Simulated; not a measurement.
## Electronic structure of CH₅Cl₃GaN (Ga(NH2Me)Cl3) in real space

```yaml
atoms:
  - { symbol: Ga, position_ang: [-0.2398, -0.3916, -1.6881] }
  - { symbol: N, position_ang: [-0.2445, -0.4130, 0.5789] }
  - { symbol: C, position_ang: [0.4323, 0.7153, 1.2267] }
  - { symbol: H, position_ang: [0.1860, -1.2922, 0.8675] }
  - { symbol: H, position_ang: [-1.2219, -0.4490, 0.8704] }
  - { symbol: H, position_ang: [0.3879, 0.6464, 2.3166] }
  - { symbol: H, position_ang: [1.4742, 0.7329, 0.9072] }
  - { symbol: H, position_ang: [-0.0391, 1.6431, 0.9029] }
  - { symbol: Cl, position_ang: [1.8378, -0.4048, -2.0164] }
  - { symbol: Cl, position_ang: [-1.2808, 1.4097, -2.0019] }
  - { symbol: Cl, position_ang: [-1.2921, -2.1968, -1.9638] }
```

Geometry: GFN2-xTB.

Method: isolated molecule in a Gaussian basis; Kohn-Sham density functional theory, functional PBE0-DH.

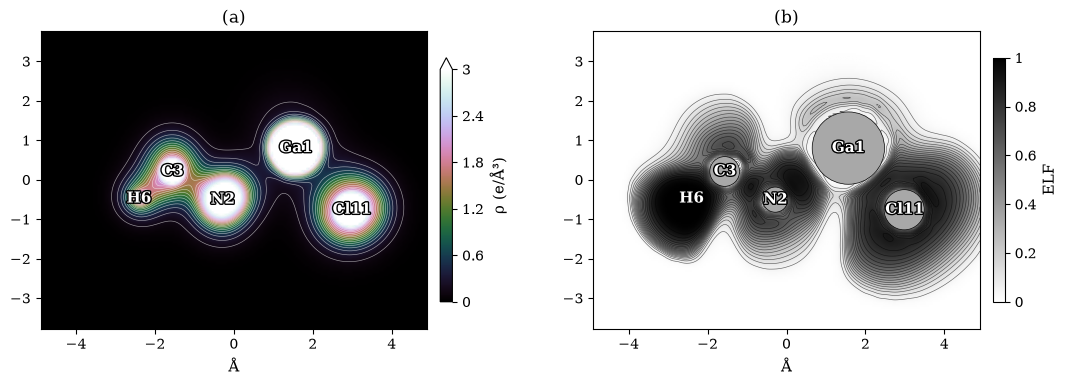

Figure 1. (a) electron density; (b) electron localisation function on the plane of atoms Ga1, N2 and C3. Grey discs cover the atomic cores in the ELF map.

> Interpret the plot.

The plane passes through Ga, N, C, H and Cl nuclei.
C–N (1.47 Å): the density is about 1.7 e/Å³ at the midpoint; the ELF peaks at about 0.90 between the atoms: a covalent bond.
Ga–Cl (2.11 Å): the density is about 0.61 e/Å³ at the midpoint; the ELF peaks at about 0.85 in the valence shell of Cl, 0.8 Å from its nucleus, and is about 0.50 at the midpoint.
Ga–N (2.27 Å): the density is about 0.34 e/Å³ at the midpoint; the ELF is about 0.45 at the midpoint.
C–H (1.09 Å): the density is about 1.9 e/Å³ at the midpoint; the ELF climbs to about 1 towards the hydrogen, as it does in any bond to H (a covalent bond by its length).
The ELF also peaks beside Cl11, away from the bonds: lone-pair regions.

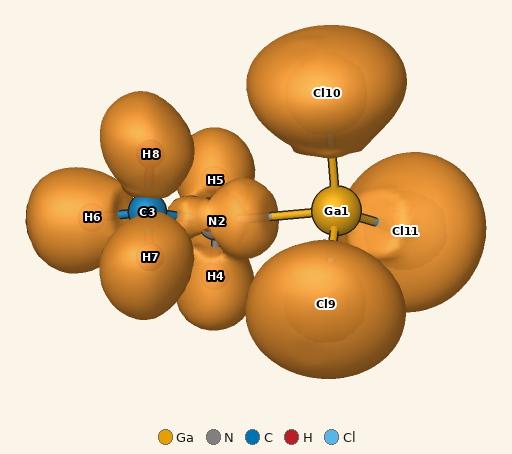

Figure 2. Isosurface of the ELF at 0.75 (orange), seen from one side. Only the valence region is drawn (cores and ρ < 0.01 e/Å³ removed).

> Where are the electrons localised?

At this value the surface marks out three regions around hydrogen nuclei, three regions wrapped around Cl (the valence shell of each) and one joined region spread over several atoms (H, N), in which their bonds and any lone pairs are merged. Profiles from the grid: Ga–Cl (2.10 Å): the ELF peaks at about 0.90 in the valence shell of Cl, 0.8 Å from its nucleus, and is about 0.45 at the midpoint.

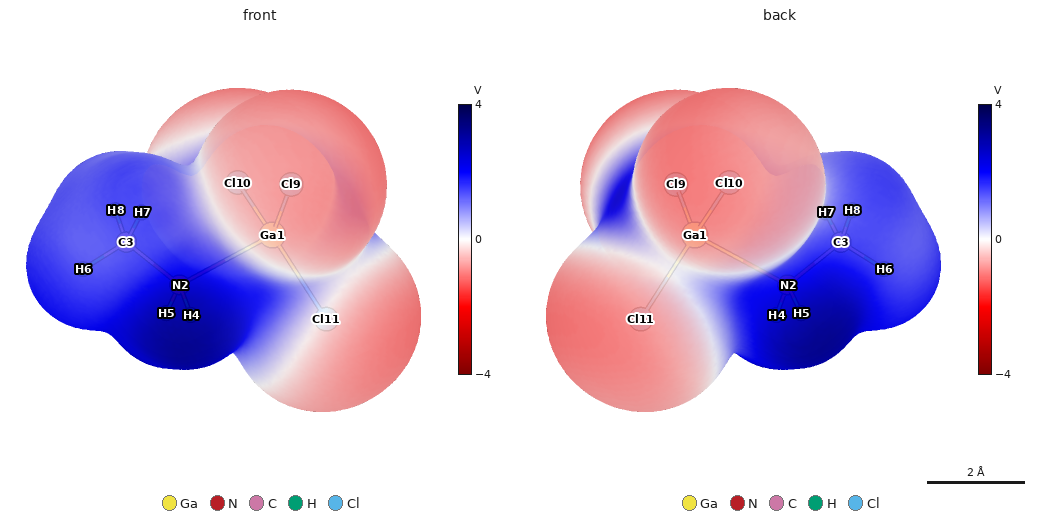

Figure 3. The electrostatic potential painted on the density surface at 0.002 e/bohr³, seen from the front and from behind; the colour scale runs from red (negative) to blue (positive).

> Describe the electrostatic potential map.

The most negative region (about −1.1 V) lies over Cl9, Cl10 and Cl11, the most positive (about +3.2 V) over H4 and H5.

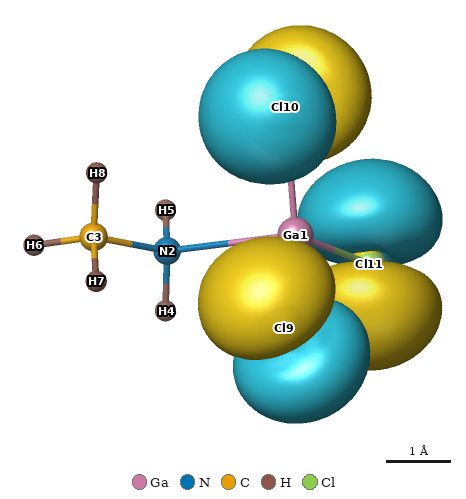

Figure 4. The HOMO at ±0.08 Å⁻³ᐟ² (yellow and cyan are the two phases), seen from one side.

> Describe this orbital and give its energy.

Its weight (Hirshfeld) is mainly on Cl11 (about 35 %), Cl9 (about 30 %) and Cl10 (about 30 %); largely a combination of lone pairs on Cl11, Cl9 and Cl10. Its energy is −10.18 eV.

Timing: the run behind this (11 atoms in its input) took 15 s on one thread of Intel Xeon at 2.7 GHz. Launch command: `dft run molecule.yaml --threads 1 --pin off --max-ram 3480MiB --events-out events.jsonl --progress --plain --runs-dir runs`. The host was shared, so the time is rough. The program was a development build.
